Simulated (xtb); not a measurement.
# Run report: C2H5ClGeO, geometry relaxation (part 1 of 3)

The run: geometry relaxation of C2H5ClGeO. Method and program: GFN-FF (xtb 6.7.1 later snapshot).

The geometry: force field.

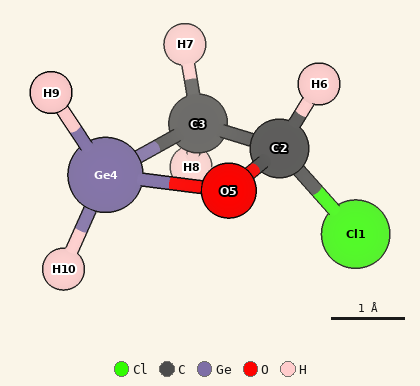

Fig. 1: The input geometry (ball-and-stick view, seen at a tilt; atoms are numbered from 1 in the order of the input). Sticks mark near contacts. Bond lengths as drawn: C–C 1.49 Å, C–Cl 1.77 Å, C–Ge 1.95 Å, C–H 1.11 to 1.13 Å, C–O 1.41 Å, Ge–H 1.48 to 1.59 Å and Ge–O 1.87 Å.

Results in brief:

| quantity | value |
| --- | --- |
| outcome | converged |
| total energy | −1.173761 hartree |
| dispersion energy | −0.005185 hartree |
| dipole moment | 3.13 D |
| hardware | 1 thread of Arm Neoverse N1, 98 GiB of memory available, shared host |
| peak memory | 0.077 GiB |

Input file (mol.coord):
```
$coord
     -2.908666451024     -1.373452947378     -3.555519703483  cl
     -2.077375928801     -0.328812345685     -0.484903723579  c
      0.337127140633     -1.552221038768      0.319552687674  c
      1.990259554456      1.739303925106      0.506824546625  ge
     -1.344918082896      2.240270320744     -0.526477698321  o
     -3.611077651547     -0.620019141490      0.903667032796  h
      0.314450427138     -2.451919646702      2.243293882543  h
      1.378933153139     -2.710056235326     -1.140638688824  h
      2.306977652943      2.695694316779      3.328941541141  h
      3.771326426916      2.264458815139     -1.589070698198  h
$end
```

Command:
```bash
xtb mol.coord -o vtight --json --gfnff > mol.out 2> xtb.err
```

Output:
```
* xtb version 6.7.1
   ID    Z sym.   atoms
    1   17 cl     1
    2    6 c      2, 3
    3   32 ge     4
    4    8 o      5
    5    1 h      6-10

           -------------------------------------------------
          |                Calculation Setup                |
           -------------------------------------------------

          program call               : xtb mol.coord -o vtight --json --gfnff
          coordinate file            : mol.coord
          omp threads                :                     1

molecular fragmentation (1/2 indicates fragments):
1111121112
# atoms in fragment 1/2:     8     2
 fragment masses (1/2) :      151.13        2.02
CMA distance (Bohr)    :   0.377
constraining FC (au)   :  0.0500

          ==================== Thresholds ====================
          CN  :   150.00000
          rep :   500.00000
          disp:  2500.00000
          HB1 :   250.00000
          HB2 :   450.00000

          Pauling EN used:
          Z : 1  EN :  2.20
          Z : 6  EN :  2.55
          Z : 8  EN :  3.44
          Z :17  EN :  3.16
          Z :32  EN :  2.01
          electric field strengths (au): 0.000

           -------------------------------------------------
          |           Force Field Initialization            |
           -------------------------------------------------

          distances ...
          ----------------------------------------
          generating topology and atomic info file ...
          pair mat ...
          computing topology distances matrix with Floyd-Warshall algo ...
          making topology EEQ charges ...
          #fragments for EEQ constrain: 1
          ----------------------------------------
          generating topology and atomic info file ...
          pair mat ...
          computing topology distances matrix with Floyd-Warshall algo ...
          making topology EEQ charges ...
          #fragments for EEQ constrain: 1
          rings ...
          # BATM   42
          # H in HB   2

  atom   neighbors  erfCN metchar sp-hybrid imet pi  qest     coordinates
    1  cl      1    1.03   0.00         0    0    0  -0.114   -2.908666   -1.373453   -3.555520
    2  c       4    3.74   0.00         3    0    0   0.121   -2.077376   -0.328812   -0.484904
    3  c       4    3.51   0.00         3    0    0  -0.078    0.337127   -1.552221    0.319553
    4  ge      4    3.70   0.07         3    0    0   0.253    1.990260    1.739304    0.506825
    5  o       2    1.92   0.00         3    0    0  -0.358   -1.344918    2.240270   -0.526478
    6  h       1    0.97   0.01         0    0    0   0.053   -3.611078   -0.620019    0.903667
    7  h       1    0.97   0.01         0    0    0   0.055    0.314450   -2.451920    2.243294
    8  h       1    0.97   0.01         0    0    0   0.055    1.378933   -2.710056   -1.140639
    9  h       1    0.93   0.02         0    0    0   0.007    2.306978    2.695694    3.328942
   10  h       1    0.97   0.01         0    0    0   0.007    3.771326    2.264459   -1.589071

          #atoms :   10
          #bonds :   10
          #angl  :   19
          #tors  :   24
          #nmol  :   1
          #optfrag :   1
           -------------------------------------------------
          |                   G F N - F F                   |
          |          A general generic force-field          |
          |                  Version 1.0.3                  |
           -------------------------------------------------
          Number of HB bonds (bound hydrogen)     2
          Number of HB bonds (unbound hydrogen)   0
          Number of XB bonds                      0

 E+G (total)                   0 d,  0 h,  0 min,  0.000 sec
 distance/D3 list               ...        0 min,  0.000 sec (  1.020%)
 non bonded repulsion           ...        0 min,  0.000 sec (  6.602%)
 dCN                            ...        0 min,  0.000 sec (  4.915%)
 EEQ energy and q               ...        0 min,  0.000 sec ( 15.892%)
 D3                             ...        0 min,  0.000 sec ( 11.269%)
 EEQ gradient                   ...        0 min,  0.000 sec (  2.897%)
 bonds                          ...        0 min,  0.000 sec (  8.764%)
 bend and torsion               ...        0 min,  0.000 sec ( 18.403%)
 bonded ATM                     ...        0 min,  0.000 sec (  4.399%)
 HB/XB (incl list setup)        ...        0 min,  0.000 sec ( 17.473%)

         :::::::::::::::::::::::::::::::::::::::::::::::::::::
         ::                     SUMMARY                     ::
         :::::::::::::::::::::::::::::::::::::::::::::::::::::
         :: total energy              -1.155758113939 Eh    ::
         :: gradient norm              0.094310032760 Eh/a0 ::
         ::.................................................::
         :: bond energy               -1.216331995229 Eh    ::
         :: angle energy               0.042086287453 Eh    ::
         :: torsion energy             0.019466099272 Eh    ::
         :: repulsion energy           0.061972074300 Eh    ::
         :: electrostat energy        -0.057598405627 Eh    ::
         :: dispersion energy         -0.005114162506 Eh    ::
         :: HB energy                  0.000000000000 Eh    ::
         :: XB energy                  0.000000000000 Eh    ::
         :: bonded atm energy         -0.000238011601 Eh    ::
         :: external energy            0.000000000000 Eh    ::
         :: add. restraining           0.000000000000 Eh    ::
         :: total charge              -0.000000000000 e     ::
         :::::::::::::::::::::::::::::::::::::::::::::::::::::

      -----------------------------------------------------------
     |                   =====================                   |
     |                        A N C O P T                        |
     |                   =====================                   |
     |               Approximate Normal Coordinate               |
     |                Rational Function Optimizer                |
      -----------------------------------------------------------

          ...................................................
          :                      SETUP                      :
          :.................................................:
          :   optimization level         verytight          :
          :   max. optcycles                   200          :
          :   ANC micro-cycles                  20          :
          :   degrees of freedom                24          :
          :.................................................:
          :   RF solver                   davidson          :
          :   write xtbopt.log                true          :
          :   linear?                        false          :
          :   energy convergence         0.1000000E-06 Eh   :
          :   grad. convergence          0.2000000E-03 Eh/α :
          :   maximum RF displ.          1.0000000          :
          :   Hlow (freq-cutoff)         0.1000000E-01      :
          :   Hmax (freq-cutoff)         5.0000000          :
          :   S6 in model hess.         20.0000000          :
          ...................................................

generating ANC from exact Hessian ...
Using GFN-FF Lindh-Hessian
 Shifting diagonal of input Hessian by    8.4106058839747075E-004
 Lowest  eigenvalues of input Hessian
    0.000000    0.000000    0.000000    0.000000    0.000000    0.000000
    0.010000    0.014560    0.025633    0.028907    0.043437    0.057589
    0.078642    0.093098    0.121814    0.147169    0.178809    0.205747
 Highest eigenvalues
    0.803442    1.001872    1.157092    1.532860    1.578856    1.646305

........................................................................
.............................. CYCLE    1 ..............................
........................................................................
     iter. time                 ...        0 min,  0.000 sec
 * total energy  :    -1.1557581 Eh     change        0.0000000E+00 Eh
   gradient norm :     0.0943100 Eh/α   predicted     0.0000000E+00 (   0.00%)
   displ. norm   :     0.2036932 α      lambda       -0.1173738E-01
   maximum displ.:     0.1076382 α      in ANC's #10, #2, #3, ...

........................................................................
.............................. CYCLE    2 ..............................
........................................................................
     iter. time                 ...        0 min,  0.000 sec
 * total energy  :    -1.1640034 Eh     change       -0.8245306E-02 Eh
   gradient norm :     0.0408316 Eh/α   predicted    -0.6112188E-02 ( -25.87%)
   displ. norm   :     0.1869037 α      lambda       -0.3990383E-02
   maximum displ.:     0.1112091 α      in ANC's #3, #10, #4, ...

........................................................................
.............................. CYCLE    3 ..............................
........................................................................
     iter. time                 ...        0 min,  0.000 sec
 * total energy  :    -1.1663573 Eh     change       -0.2353929E-02 Eh
   gradient norm :     0.0121587 Eh/α   predicted    -0.2064888E-02 ( -12.28%)
   displ. norm   :     0.1265575 α      lambda       -0.5232253E-03
   maximum displ.:     0.1002880 α      in ANC's #3, #2, #4, ...

........................................................................
.............................. CYCLE    4 ..............................
........................................................................
     iter. time                 ...        0 min,  0.000 sec
 * total energy  :    -1.1667460 Eh     change       -0.3886147E-03 Eh
   gradient norm :     0.0069039 Eh/α   predicted    -0.2658012E-03 ( -31.60%)
   displ. norm   :     0.2074208 α      lambda       -0.4956650E-03
   maximum displ.:     0.1695192 α      in ANC's #3, #2, #4, ...

........................................................................
.............................. CYCLE    5 ..............................
........................................................................
     iter. time                 ...        0 min,  0.000 sec
 * total energy  :    -1.1670806 Eh     change       -0.3346390E-03 Eh
   gradient norm :     0.0079803 Eh/α   predicted    -0.2584973E-03 ( -22.75%)
   displ. norm   :     0.1974195 α      lambda       -0.3445214E-03
   maximum displ.:     0.1530659 α      in ANC's #3, #2, #4, ...

........................................................................
.............................. CYCLE    6 ..............................
........................................................................
     iter. time                 ...        0 min,  0.000 sec
 * total energy  :    -1.1673589 Eh     change       -0.2782620E-03 Eh
   gradient norm :     0.0129323 Eh/α   predicted    -0.1789730E-03 ( -35.68%)
   displ. norm   :     0.3982666 α      lambda       -0.8041424E-03
   maximum displ.:     0.2769258 α      in ANC's #3, #2, #1, ...

........................................................................
.............................. CYCLE    7 ..............................
........................................................................
     iter. time                 ...        0 min,  0.000 sec
 * total energy  :    -1.1679243 Eh     change       -0.5654437E-03 Eh
   gradient norm :     0.0212333 Eh/α   predicted    -0.4658521E-03 ( -17.61%)
   displ. norm   :     0.3089656 α      lambda       -0.1047947E-02
   maximum displ.:     0.1936648 α      in ANC's #1, #3, #2, ...
```

The xtb run behind this (10 atoms in its input) took 0.03 s of wall time on one thread of Arm Neoverse N1. The machine was shared with other jobs, which can slow a run.
